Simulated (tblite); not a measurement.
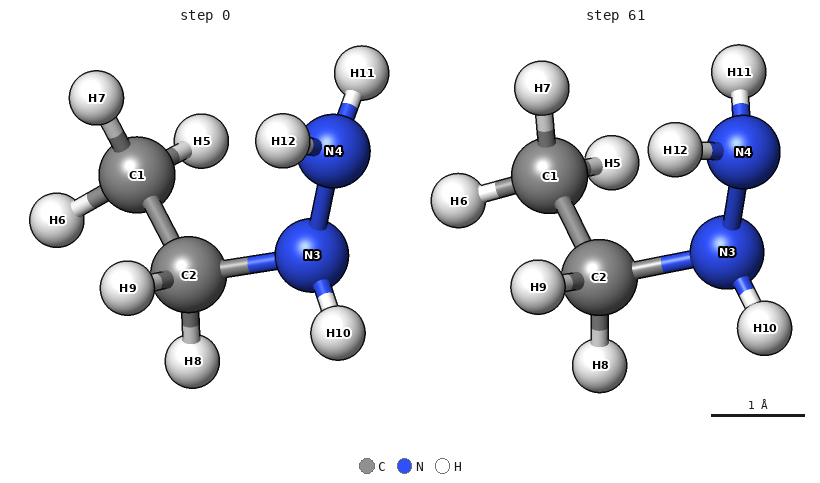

The structure of C2H8N2 before (left) and after (right) a relaxation, at one scale.

A ball-and-stick model, seen from a free direction.

These are results of GFN2-xTB geometry optimisation, gas phase (tblite 0.8.0), not measurements. 

### Summarise the run.

H7 moves most after the best rigid fit: 0.40 Å. Largest moves by element: H 0.40 Å, N 0.10 Å, C 0.04 Å. Some distances before and after: C1–H6 1.140 → 1.087 Å, N3–N4 1.365 → 1.417 Å, C1–C2 1.489 → 1.525 Å, C2–N3 1.432 → 1.457 Å. Bond angles that change, for instance: N3–N4–H11 119.3° → 108.2°, H11–N4–H12 117.4° → 108.0°, C1–C2–N3 116.1° → 110.9°. The energy falls by 0.419 eV in 61 geometry steps. The run took 0.24 s on 1 thread of Intel(R) Xeon(R) Platinum 8488C (shared host).
